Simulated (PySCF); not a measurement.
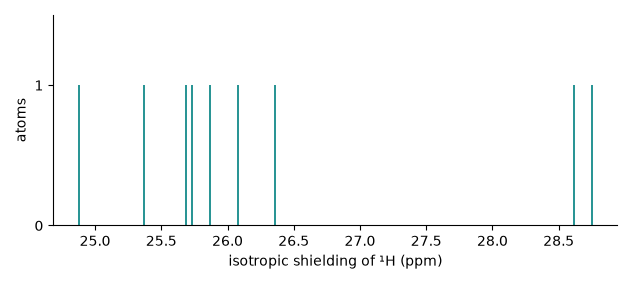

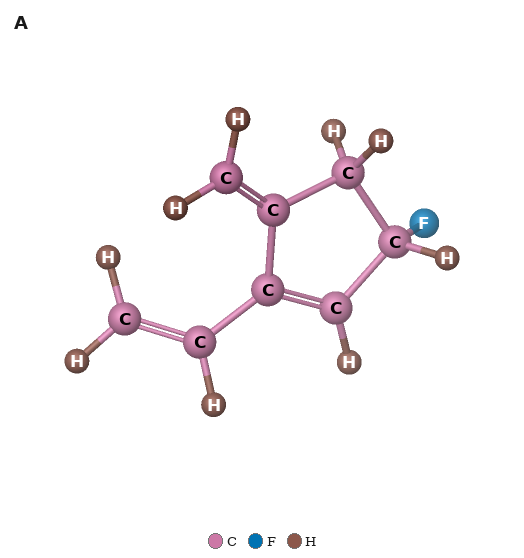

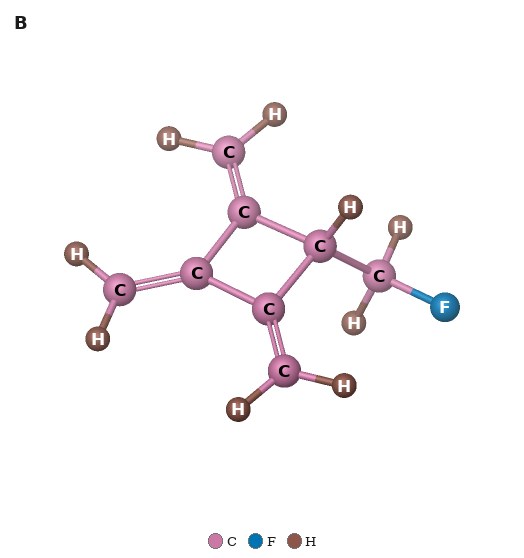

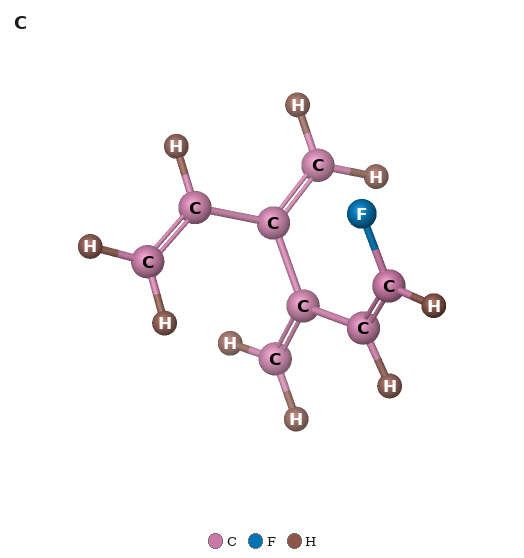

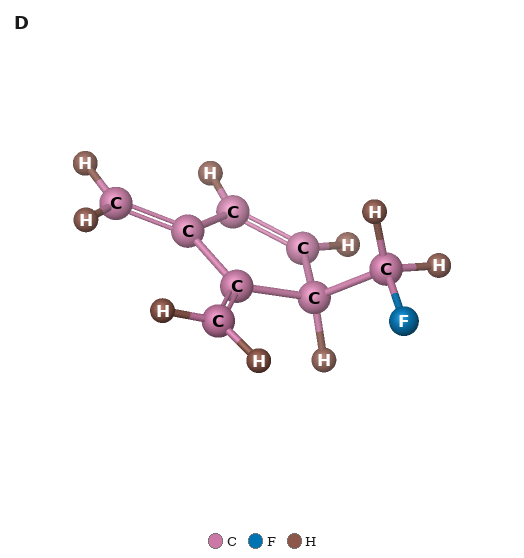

The sticks are computed shieldings of one of the molecules, for one fixed geometry (GFN2-xTB) with near-equal lines merged to their mean. Low shielding means a high chemical shift. Method: GIAO PBE0/pcSseg-1 NMR shielding, non-relativistic, gas phase (PySCF 2.14.0).

### Match the spectrum to a structure.

A, `C=CC1=C[C@@H](F)CC1=C`. Its 9 H atoms give lines at 24.88, 25.37, 25.68, 25.73, 25.87, 26.08, 26.36, 28.62, 28.75 ppm.

Time and hardware: 4 timed runs behind this (PBE0/pcSseg-1 NMR shielding; inputs of 18 atoms) took 87 s to 2.1 min of wall time each, on one thread of Intel Xeon at 2.5 GHz. The hosts were shared, so the times are rough.
